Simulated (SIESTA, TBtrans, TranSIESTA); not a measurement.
# Green-function transport: Pt chain with one Ti atom in line (relaxed at zero bias, lead layers held), part 2 of 5

Aim: the current through Pt chain with one Ti atom in line (relaxed at zero bias, lead layers held) as the bias grows, with the potential solved under bias. The current runs along the third cell vector; the first and last atoms are layers of the leads.

SIESTA 5.4.2, TranSIESTA 5.4.2 and TBtrans 5.4.2; LDA, numerical atomic orbitals (DZP), PseudoDojo norm-conserving files converted to PSML; Green functions with half-infinite leads (the session's first sound run).

So far. Step 2 (Relaxing the channel): The path lists 4 of the run's 5 geometries; the energy of the last one is missing from the table. From the first geometry to the last the energy changes by -0.332 eV. Step 3 (The electrode): SIESTA lists orbital radii in bohr. The longest on the lead's atoms, 6.32 bohr, is 3.34 Å, so two such orbitals overlap up to 6.69 Å; the nearest atoms of layers two apart are 12.00 Å apart. The projectors of the pseudopotentials let the Hamiltonian reach a little farther than the overlap.

## Step 4: Self-consistent junction, 0 V, case first run

This step: LDA, numerical atomic orbitals (DZP), PseudoDojo norm-conserving files converted to PSML; open system by non-equilibrium Green functions (TranSIESTA 5.4.2).

System of this step: Pt chain with one Ti atom in line as built, then relaxed. The cell holds 13 atoms: 12 Pt and 1 Ti. Its edges and angles: a = 9.000 Å, b = 9.000 Å, c = 30.967 Å, α = 90.0°, β = 90.0°, γ = 90.0°. Regions: left electrode layer, 4 atoms (4 Pt); scattering region, 5 atoms (4 Pt and 1 Ti); right electrode layer, 4 atoms (4 Pt). Vacuum lies along a and b. The structure's axis is c.

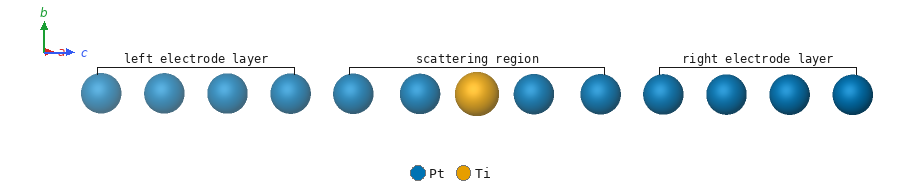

The cell of this step (platinum blue, titanium orange).

Now the junction itself. A periodic cycle gives a start, then the density is found from Green functions with open boundaries, summed on a complex contour that starts below the deepest valence shell.

DEV.fdf reads:

```
SystemLabel DEV
NumberOfAtoms 13
NumberOfSpecies 2
%block ChemicalSpeciesLabel
  1 78 Pt
  2 22 Ti
%endblock ChemicalSpeciesLabel
LatticeConstant 1.0 Ang
%block LatticeVectors
  9.000000 0.000000 0.000000
  0.000000 9.000000 0.000000
  0.000000 0.000000 30.966800
%endblock LatticeVectors
AtomicCoordinatesFormat Ang
%block AtomicCoordinatesAndAtomicSpecies
  4.500000 4.500000 1.200000 1
  4.500000 4.500000 3.600000 1
  4.500000 4.500000 6.000000 1
  4.500000 4.500000 8.400000 1
  4.500000 4.500000 10.782369 1
  4.500000 4.500000 13.320309 1
  4.500000 4.500000 15.483402 2
  4.500000 4.500000 17.646492 1
  4.500000 4.500000 20.184428 1
  4.500000 4.500000 22.566800 1
  4.500000 4.500000 24.966800 1
  4.500000 4.500000 27.366800 1
  4.500000 4.500000 29.766800 1
%endblock AtomicCoordinatesAndAtomicSpecies
XC.Functional LDA
XC.Authors PW92
PAO.BasisSize DZP
PAO.EnergyShift 0.01 Ry
PAO.SplitNorm 0.15
Mesh.Cutoff 300 Ry
ElectronicTemperature 300 K
Spin non-polarized
MaxSCFIterations 200
SCF.MustConverge true
SCF.DM.Tolerance 0.002
SCF.H.Tolerance 0.03 eV
TS.SCF.DM.Tolerance 0.0001
TS.SCF.H.Tolerance 2.205e-04 Ry
SCF.Mixer.Method Pulay
SCF.Mixer.Weight 0.1
SCF.Mixer.History 10
WriteMullikenPop 1
%block kgrid.MonkhorstPack
  1 0 0 0.0
  0 1 0 0.0
  0 0 5 0.0
%endblock kgrid.MonkhorstPack
%block TS.Elecs
  Left
  Right
%endblock TS.Elecs
%block TS.Elec.Left
  HS ELEC.TSHS
  DM-init bulk
  chemical-potential Left
  semi-inf-direction -A3
  electrode-position 1
  bulk true
  Eta 0.0001 eV
  Out-of-core true
  tbt.Out-of-core false
%endblock TS.Elec.Left
%block TS.Elec.Right
  HS ELEC.TSHS
  DM-init bulk
  chemical-potential Right
  semi-inf-direction +A3
  electrode-position end -1
  bulk true
  Eta 0.0001 eV
  Out-of-core true
  tbt.Out-of-core false
%endblock TS.Elec.Right
%block TS.ChemPots
  Left
  Right
%endblock TS.ChemPots
%block TS.ChemPot.Left
  mu V/2
  contour.eq
    begin
      C-Left
      T-Left
    end
%endblock TS.ChemPot.Left
%block TS.Contour.C-Left
  part circle
  from -120.0 eV + V/2 to -10 kT + V/2
  points 40
  method g-legendre
%endblock TS.Contour.C-Left
%block TS.Contour.T-Left
  part tail
  from prev to inf
  points 10
  method g-fermi
%endblock TS.Contour.T-Left
%block TS.ChemPot.Right
  mu -V/2
  contour.eq
    begin
      C-Right
      T-Right
    end
%endblock TS.ChemPot.Right
%block TS.Contour.C-Right
  part circle
  from -120.0 eV - V/2 to -10 kT - V/2
  points 40
  method g-legendre
%endblock TS.Contour.C-Right
%block TS.Contour.T-Right
  part tail
  from prev to inf
  points 10
  method g-fermi
%endblock TS.Contour.T-Right
TS.Elecs.Neglect.Principal true
TS.Contours.Eq.Pole 2.5 eV
%block TS.Contours.nEq
  neq
%endblock TS.Contours.nEq
%block TS.Contour.nEq.neq
  part line
  from -|V|/2 - 5 kT to |V|/2 + 5 kT
  delta 0.02 eV
  method mid-rule
%endblock TS.Contour.nEq.neq
SaveElectrostaticPotential true
DM.UseSaveDM true
SolutionMethod transiesta
TS.Voltage 0 eV
TS.SCF.dQ.Converge false
TS.Contours.nEq.Eta 0.005 eV
```

Command:

```sh
OMP_NUM_THREADS=1 mpirun -n 4 siesta DEV.fdf > main.scf0.out
```

The log of the run:

```text
[set-up: chosen lines alone; mixer, timer, moment and ruler lines and repeats of a warning are left out throughout]
                           *  WELCOME TO SIESTA  *
reinit: Reading from file DEV.fdf
reinit: System Label: DEV
Semicore shell(s) with  8 electrons included in the valence for Pt
Semicore shell(s) with  8 electrons included in the valence for Ti
# WARNING: This information might be incomplete!
siesta: System type = chain
initatomlists: Number of atoms, orbitals, and projectors:     13   247   402
redata: Spin configuration                          = none
redata: Mesh Cutoff                                 =   300.0000 Ry
redata: Max. number of SCF Iter                     =      200
Total number of electrons:   228.000000
siesta: k-grid: Number of k-points = 3
ts: Voltage                                         =    0.0000 Volts
ts: Electronic temperature                          =  300.000000 K
ts: Solution method                                 =    BTD
ts:           >> Electrodes <<
ts: >> Left
ts:   Semi-infinite direction for electrode         = negative wrt. E3
ts:   Chemical shift                                =    0.000000 eV
ts:   Electronic temperature                        =  300.000000 K
ts:   Bulk H, S in electrode region                 =    T
ts: >> Right
ts:   Semi-infinite direction for electrode         = positive wrt. E3
ts:   Chemical shift                                =    0.000000 eV
ts:   Electronic temperature                        =  300.000000 K
ts:   Bulk H, S in electrode region                 =    T
ts:            >> Residual contour <<
ts:    Number of poles                              =   16
ts:          >> Equilibrium contour <<
 Left principal cell is perfect!
 Right principal cell is perfect!
Attempting to read DM, EDM from TSDE file... Failed...
Attempting to read DM from file... Failed...
transiesta: Initialization run using siesta
InitMesh: MESH = 96 x 96 x 324 = 2985984
InitMesh: Mesh cutoff (required, used) =   300.000   302.552 Ry
[...]
iscf     Eharris(eV)        E_KS(eV)     FreeEng(eV)     dDmax    Ef(eV) dHmax(eV)
   scf:    1   -43966.712030   -44141.705976   -44141.760076  1.802608 -1.958464 19.750138
   scf:    2   -44093.752395   -44159.758062   -44159.844824  0.662563 -2.500716 42.870462
   scf:    3   -44198.511730   -44182.000584   -44182.084358  0.212221 -2.703827 31.643167
   scf:    4   -44079.173791   -44144.582576   -44144.645494  0.797367 -3.402305 48.583955
   scf:    5   -44067.311307   -44191.199094   -44191.307756  1.002260 -5.573354 23.121578
   scf:    6   -44221.047960   -44208.210630   -44208.261246  0.104447 -5.491797 15.471794
   scf:    7   -44216.252445   -44212.504053   -44212.554615  0.038019 -5.513271 12.073371
   scf:    8   -44219.798299   -44216.752400   -44216.800061  0.084210 -5.502867  8.557355
   scf:    9   -44218.809670   -44217.928105   -44217.975068  0.048661 -5.497791  6.183470
   scf:   10   -44215.731909   -44219.254369   -44219.298648  0.176478 -5.450716  4.007425
   scf:   11   -44217.552197   -44218.483336   -44218.528436  0.034129 -5.443912  5.362332
   scf:   12   -44219.711112   -44219.922788   -44219.971093  0.094420 -5.474624  0.548459
   scf:   13   -44219.948462   -44219.937676   -44219.985811  0.004007 -5.476846  0.356524
   scf:   14   -44219.933248   -44219.947188   -44219.995831  0.017967 -5.481073  0.350908
   scf:   15   -44219.940262   -44219.949521   -44219.999256  0.007032 -5.484362  0.183256
   scf:   16   -44219.951181   -44219.951430   -44220.001026  0.002839 -5.484395  0.063897
   scf:   17   -44219.951312   -44219.951395   -44220.001099  0.000675 -5.485564  0.024633
SCF Convergence by DM+H criterion
max |DM_out - DM_in|         :     0.0006746957
max |H_out - H_in|      (eV) :     0.0246328028
SCF cycle converged after 17 iterations
[...]
*  WELCOME TO TRANSIESTA  *
[...]
transiesta: Initializing bulk DM in electrodes.
[...]
transiesta: Charge distribution, target =    228.00000
Total charge                  [Q]  :    227.95879
Device                        [D]  :     83.16205
Left                          [E1] :    71.24045
Left                 / device [C1] :     0.77816
Right                         [E2] :    71.24045
Right                / device [C2] :     0.77814
Other                         [O]  :      0.75955
Excess charge                [dQ]  : -4.12091E-02
ts-q:         D        E1        C1        E2        C2         dQ
ts-q:    83.366    71.240     0.797    71.240     0.796  0.199E+00
[...]
iscf     Eharris(eV)        E_KS(eV)     FreeEng(eV)     dDmax    Ef(eV) dHmax(eV)
ts-scf:    1   -54060.267478   -54057.134814   -54057.134814  0.077685 -5.485564  1.575457
ts-q:    82.236    71.240     0.805    71.240     0.804 -0.915E+00
ts-scf:    2   -54031.643833   -54047.124604   -54047.124604  0.185603 -5.485564  8.741865
ts-q:    83.313    71.240     0.784    71.240     0.784  0.121E+00
ts-scf:    3   -54061.054945   -54055.473319   -54055.473319  0.162213 -5.485564  1.226137
ts-q:    83.217    71.240     0.773    71.240     0.772  0.194E-02
ts-scf:    4   -54051.742178   -54053.635871   -54053.635871  0.039766 -5.485564  0.576337
ts-q:    83.207    71.240     0.772    71.240     0.772 -0.900E-02
ts-scf:    5   -54053.439309   -54053.540385   -54053.540385  0.008785 -5.485564  0.292670
ts-q:    83.182    71.240     0.774    71.240     0.774 -0.298E-01
ts-scf:    6   -54053.551912   -54053.549951   -54053.549951  0.003429 -5.485564  0.090145
ts-q:    83.133    71.240     0.777    71.240     0.777 -0.728E-01
ts-scf:    7   -54053.400465   -54053.486646   -54053.486646  0.004887 -5.485564  0.445718
ts-q:    83.150    71.240     0.776    71.240     0.775 -0.586E-01
ts-scf:    8   -54053.634159   -54053.558173   -54053.558173  0.005174 -5.485564  0.299509
ts-q:    83.190    71.240     0.775    71.240     0.775 -0.199E-01
ts-scf:    9   -54054.134134   -54053.842852   -54053.842852  0.007715 -5.485564  0.094064
ts-q:    83.189    71.240     0.773    71.240     0.773 -0.235E-01
ts-scf:   10   -54053.560364   -54053.702151   -54053.702151  0.002430 -5.485564  0.091807
ts-q:    83.182    71.240     0.774    71.240     0.774 -0.295E-01
ts-scf:   11   -54053.665449   -54053.684736   -54053.684736  0.002182 -5.485564  0.026424
ts-q:    83.180    71.240     0.774    71.240     0.774 -0.315E-01
ts-scf:   12   -54053.644505   -54053.664932   -54053.664932  0.000610 -5.485564  0.005269
ts-q:    83.181    71.240     0.774    71.240     0.774 -0.298E-01
ts-scf:   13   -54053.712071   -54053.688245   -54053.688245  0.000495 -5.485564  0.017068
ts-q:    83.180    71.240     0.774    71.240     0.774 -0.316E-01
ts-scf:   14   -54053.649418   -54053.669105   -54053.669105  0.000518 -5.485564  0.000242
ts-q:    83.180    71.240     0.774    71.240     0.774 -0.316E-01
ts-scf:   15   -54053.668934   -54053.669020   -54053.669020  0.000014 -5.485564  0.000147
SCF Convergence by DM+H criterion
max |DM_out - DM_in|         :     0.0000144835
max |H_out - H_in|      (eV) :     0.0001470547
     Q(TS) - Q(dev)          :    -0.0315783861
SCF cycle converged after 15 iterations
[...]
siesta: E_KS(eV) =           -44219.0808
[...]
Max    0.952148    constrained
[...]
Max    0.952148    constrained
[...]
transiesta: Charge distribution, target =    228.00000
Total charge                  [Q]  :    227.96842
Device                        [D]  :     83.17963
Left                          [E1] :    71.24045
Left                 / device [C1] :     0.77417
Right                         [E2] :    71.24045
Right                / device [C2] :     0.77417
Other                         [O]  :      0.75955
Excess charge                [dQ]  : -3.15784E-02
[...]
siesta: Final energy (eV):
siesta:  Band Struct. =   -7842.284773
siesta:       Kinetic =   12863.685329
siesta:       Hartree =   32241.158597
siesta:         Edftu =       0.000000
siesta:       Eso     =       0.000000
siesta:    Ext. field =       0.000000
siesta:         Exch. =   -7280.141793
siesta:         Corr. =    -642.253766
siesta:     Bulk bias =       0.000000
siesta:   Exch.-corr. =   -7922.395559
siesta:  Ion-electron =  -79397.612403
siesta:       Ion-ion =   -2003.916753
siesta:       Ekinion =       0.000000
siesta: D3 dispersion =       0.000000
siesta:         Total =  -44219.080789
ts:         E-dN  =       0.000000
ts:     Band Stru =   -2887.689458
ts:       Kinetic =    4730.288920
ts:      Ion-elec =  -81098.804226
ts:         Total =  -54053.669020
siesta:         Fermi =      -5.485564
siesta: Atomic forces (eV/Ang):
siesta:      1    0.000000    0.000000   -0.000259
siesta:      2   -0.000000    0.000000   -0.002474
siesta:      3    0.000000   -0.000000    0.089730
siesta:      4   -0.000000   -0.000000    0.378445
siesta:      5    0.000000    0.000000   -0.952148
siesta:      6   -0.000000   -0.000000   -0.027505
siesta:      7    0.000000    0.000000   -0.000043
siesta:      8    0.000000    0.000000    0.027533
siesta:      9   -0.000000    0.000000    0.951888
siesta:     10    0.000000    0.000000   -0.378178
siesta:     11   -0.000000   -0.000000   -0.089713
siesta:     12    0.000000    0.000000    0.002471
siesta:     13   -0.000000   -0.000000    0.000256
siesta: ----------------------------------------
siesta:    Tot    0.000000    0.000000    0.000004
[...]
WARNING: BASIS_ENTHALPY and BASIS_HARRIS_ENTHALPY files are deprecated. They will be removed in future releases.
[...]
Mulliken Atomic Populations:
Atom #   charge [q] valence [e]  Species
     1    -0.000000   18.000000  Pt
     2    -0.000000   18.000000  Pt
     3    -0.000461   18.000461  Pt
     4    -0.006847   18.006847  Pt
     5    -0.073719   18.073719  Pt
     6     0.182432   17.817568  Pt
     7    -0.171233   12.171233  Ti
     8     0.182434   17.817566  Pt
     9    -0.073718   18.073718  Pt
    10    -0.006848   18.006848  Pt
    11    -0.000461   18.000461  Pt
    12     0.000000   18.000000  Pt
    13     0.000000   18.000000  Pt
--------------------
 Total     0.031578
[...]
dhscf: Vacuum level (max, mean) =    0.152697   -0.079116 eV
[...]
Job completed
Job completed
```

Elapsed: 14 s, on 4 MPI ranks of Arm Neoverse V2, shared host; peak memory 1 GiB.

Numbers from this step:

```
orbitals                         : 247
excess charge of the open region : -0.0316 e
```

The open region is not held to a fixed charge; it ends 0.032 electron under neutrality, which can shift levels.

## Step 5: T(E) at 0 V, case first run

This step: LDA, numerical atomic orbitals (DZP), PseudoDojo norm-conserving files converted to PSML; open system by non-equilibrium Green functions (TBtrans 5.4.2).

T(E) comes from the Green function of the saved Hamiltonian with both leads attached, energy by energy.

TBT.fdf reads:

```
TS.Voltage 0 eV
%block TBT.k
  1 0 0 0.0
  0 1 0 0.0
  0 0 1 0.0
%endblock TBT.k
%block TBT.Contour.line
  from -2.0125 eV to 2.0125 eV
  delta 0.025 eV
  method mid-rule
%endblock TBT.Contour.line
TBT.T.Bulk true
TBT.DOS.Gf true
TBT.T.Eig 3
TBT.Elecs.Eta 0.0001 eV
TBT.DOS.A true
TBT.Current.Orb true
%include DEV.fdf
```

Command:

```sh
OMP_NUM_THREADS=1 mpirun -n 4 tbtrans TBT.fdf > main.tbt0.out
```

The log of the run:

```text
[set-up: chosen lines alone; mixer, timer, moment and ruler lines and repeats of a warning are left out throughout]
                           *  WELCOME TO TBtrans  *
reinit: Reading from file TBT.fdf
reinit: System Label: DEV
tbt: Number of transport k-points = 1
tbt: Electronic temperature (reference)             =  300.0000 K
tbt: No applied bias
tbt:           >> Electrodes <<
tbt: >> Left
tbt:   Chemical shift                               =    0.000000 eV
tbt:   Electronic temperature                       =  300.000000 K
tbt:   Electrode self-energy imaginary Eta          =  0.1000E-03 eV
tbt: >> Right
tbt:   Chemical shift                               =    0.000000 eV
tbt:   Electronic temperature                       =  300.000000 K
tbt:   Electrode self-energy imaginary Eta          =  0.1000E-03 eV
ts:              >> TBtrans contour <<
 Left principal cell is perfect!
 Right principal cell is perfect!
Region (5): [A]-device
  [ 5 -- 9 ]
  [ 1 -- 4 ]
  [ 5 -- 7 ]
  [ 10 -- 13 ]
  [ 7 -- 9 ]
Region (3): [TRI] device region
tbt: [memory] sum of electrode and sparse: 1.105 MB
tbt: Estimated file size of DEV.TBT.nc: 4.598 MB
[...]
Currents (ensure entire Fermi function window):
Left -> Right, V [V] / I [A]:  0.00000     V /  0.00000     A
Left -> Right, V [V] / P [W]:  0.00000     V /  0.00000     W
```

The job ended after 2.4 s (4 MPI ranks; peak memory 0.18 GiB).

This step gave:

| Quantity | Value |
| --- | --- |
| transmission at the Fermi level | 1.337 |
| open channels of the lead | 3.998 |
| conductance | 1.336 G₀ |
| thermopower | -0.8889 μV/K |

One spin. Table of transmission by energy, zero at the Fermi level:

| energy (eV) | transmission |
| --- | --- |
| -2.000 | 1.13 |
| -1.825 | 0.697 |
| -1.800 | 0.694 |
| -1.600 | 1.29 |
| -1.550 | 1.43 |
| -1.400 | 1.25 |
| -1.200 | 1.16 |
| -1.000 | 1.14 |
| -0.800 | 1.16 |
| -0.600 | 1.20 |
| -0.400 | 1.24 |
| -0.200 | 1.30 |
| 0.000 | 1.34 |
| 0.125 | 1.35 |
| 0.200 | 1.34 |
| 0.400 | 1.17 |
| 0.600 | 1.03 |
| 0.800 | 0.850 |
| 1.000 | 0.864 |
| 1.200 | 0.878 |
| 1.375 | 0.989 |
| 1.400 | 0.840 |
| 1.600 | 0.889 |
| 1.800 | 0.900 |
| 2.000 | 0.910 |

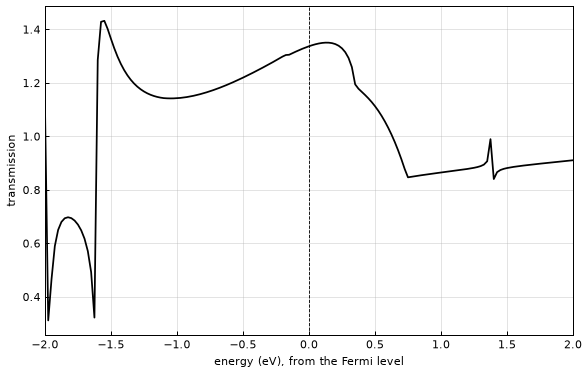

Transmission, plotted against energy.

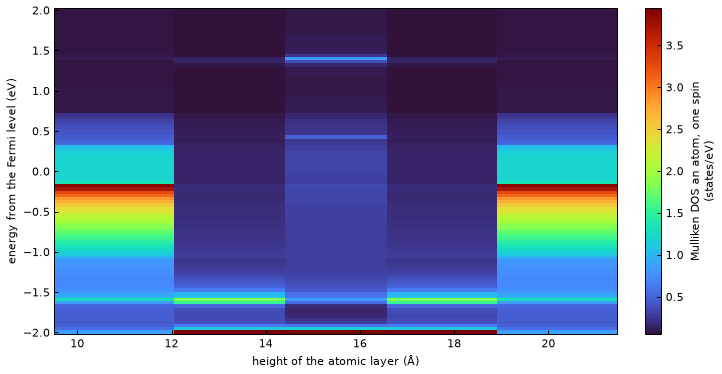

Mulliken DOS an atom, one spin over height of the atomic layer and energy from the Fermi level.

One spin. Open channels of the lead against energy, zero at the Fermi level:

| energy (eV) | open channels of the lead |
| --- | --- |
| -2.0000 | 3.00 |
| -1.7500 | 3.00 |
| -1.5000 | 4.00 |
| -1.2500 | 4.00 |
| -1.0000 | 5.99 |
| -0.7500 | 5.99 |
| -0.5000 | 5.99 |
| -0.2500 | 5.99 |
| 0.0000 | 4.00 |
| 0.2500 | 4.00 |
| 0.5000 | 3.00 |
| 0.7500 | 1.000 |
| 1.0000 | 1.000 |
| 1.2500 | 1.000 |
| 1.5000 | 1.000 |
| 1.7500 | 1.000 |
| 2.0000 | 1.000 |

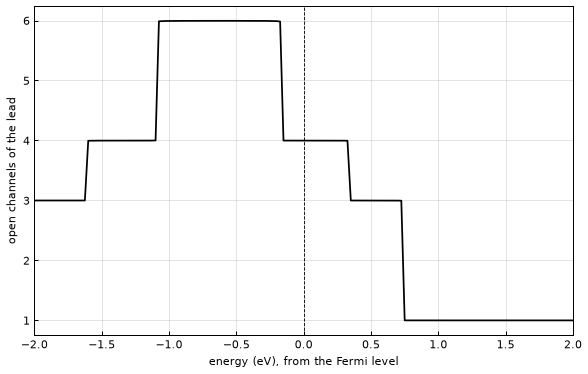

Open channels of the lead, plotted against energy.

The density of states, device has structure finer than the step of the table below, so its rows give means over 0.25 eV, whole bins alone (the curve runs from -2 to 2 eV). Peaks (eV: height): -1.600: 7.15, -0.200: 8.64, 1.375: 16.1.

One spin; device region. Density of states, device against energy, zero at the Fermi level; means over each step:

| energy (eV) | density of states, device (states/eV) |
| --- | --- |
| -1.75 | 2.17 |
| -1.50 | 4.11 |
| -1.25 | 2.45 |
| -1.00 | 3.10 |
| -0.75 | 4.15 |
| -0.50 | 5.31 |
| -0.25 | 6.79 |
| 0.00 | 3.03 |
| 0.25 | 2.63 |
| 0.50 | 1.31 |
| 0.75 | 0.589 |
| 1.00 | 0.364 |
| 1.25 | 1.21 |
| 1.50 | 1.27 |
| 1.75 | 0.344 |

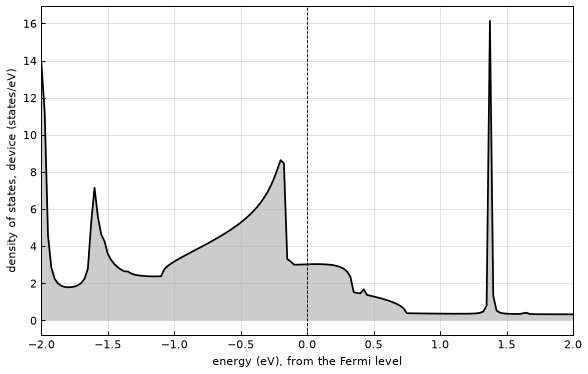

Density of states, device, plotted against energy.

The eigenchannel transmission by energy, zero at the Fermi level:

| energy (eV) | channel 1 | channel 2 | channel 3 |
| --- | --- | --- | --- |
| -2.000 | 0.811 | 0.158 | 0.158 |
| -1.500 | 0.955 | 0.150 | 0.130 |
| -1.000 | 0.807 | 0.141 | 0.141 |
| -0.500 | 0.821 | 0.175 | 0.175 |
| 0.000 | 0.847 | 0.210 | 0.210 |
| 0.500 | 0.823 | 0.145 | 0.145 |
| 1.000 | 0.864 | 1.4e-9 | 1.4e-9 |
| 1.500 | 0.881 | 2.8e-9 | 2.8e-9 |
| 2.000 | 0.910 | 2.1e-10 | 2.1e-10 |

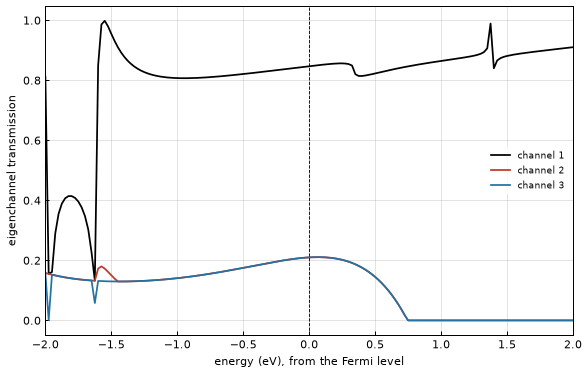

Eigenchannel transmission against energy.

The conductance is 1.34 G0. The largest eigenchannels at the Fermi level pass 0.85, 0.21 and 0.21; of T(E_F) = 1.34, 0.070 runs in channels that were not listed. By hand: With G0 = 2e²/h = 77.48 µS, G = 1.34 × 77.48 µS = 103 µS, a resistance of 9.66 kΩ. Mott's formula S = −(π²k²T/3e) d ln T/dE has the factor 7.33 µV/K × eV at 300 K; T(−0.05 eV) = 1.327 and T(+0.05 eV) = 1.344 give a slope of 0.127 per eV and S ≈ -0.932 µV/K, against -0.889 from the full integral.

[end of part 2 of 5]

[Logs are printed without paths, hosts, clocks, repeated set-up lines and the standing remarks that a program may print on its own settings, such as how far it seeks lower states.]

[Hosts, paths, dates, database ids (printed as entryN), source tags and the programs' standing remarks are cut or masked in the printed files.]

[The hand estimate by Mott's formula is printed only where it lies within 25 % of the full integral.]
